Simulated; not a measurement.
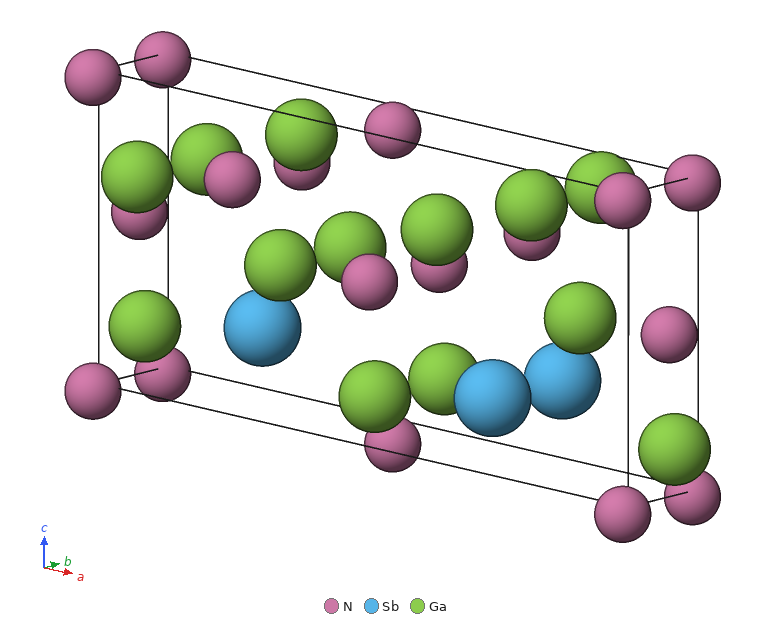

Spheres-only representation of a periodic structure, projected slightly off an axis. The wireframe shows the conventional unit cell.

Ga₄SbN₃, space group Cm (No. 8), a = 11.540 Å, b = 3.379 Å, c = 6.201 Å, α = 90.00°, β = 99.55°, γ = 90.00°. Its origin is a structure type filled with these elements by a generator (whether the compound takes this form wasn't checked). Earlier steps of the study, as a rule a relaxation of our own, may have changed the cell and positions, so they can lie some per cent off the listed ones. It was run through an electronic-structure code as a DFT input.

This one geometry was computed with an electronic-structure code (DFT, plane waves, PAW) at three levels of theory: PBE with spin-orbit coupling, PBE and r2SCAN. It was relaxed beforehand with r2SCAN.

Which level gives the highest pressure at this volume, and what does that say about its equilibrium volume?

Highest: PBE with spin-orbit coupling (4.2 GPa) and PBE (4.2 GPa), which points to the largest equilibrium volume. Lowest, with the smallest volume: r2SCAN (0.0 GPa). Levels within 0.5 GPa of each other can't be told apart.

How does the band gap change with the level of theory?

All levels give a metal, though semilocal functionals underestimate gaps and can close a small one.

Collect the results in a table.

| level | cutoff (eV) | k-mesh of the run's cell | gap (eV) | pressure (GPa) |
| --- | --- | --- | --- | --- |
| PBE with spin-orbit coupling | 420 | 8×8×4 | metal | 4.2 |
| PBE | 420 | 8×8×4 | metal | 4.2 |
| r2SCAN | 500 | 8×8×4 | metal | 0.0 |

Gaps are taken on the k-mesh, the band path or extra points of each run.

Cost: 3 timed runs behind this (inputs of 8 atoms) took 17 s to 1.9 min of wall time each, on 4 threads of Arm Neoverse V2. For example: PBE band structure, 17 s; r2SCAN single point, 26 s. Launch command: `dft run input.yaml --threads 4 --pin off --max-ram 6451MiB --backend cpu --events-out ev --progress --plain --runs-dir out`. This isn't a like-for-like benchmark. The hosts were shared, so the times are rough. The program was a development build.
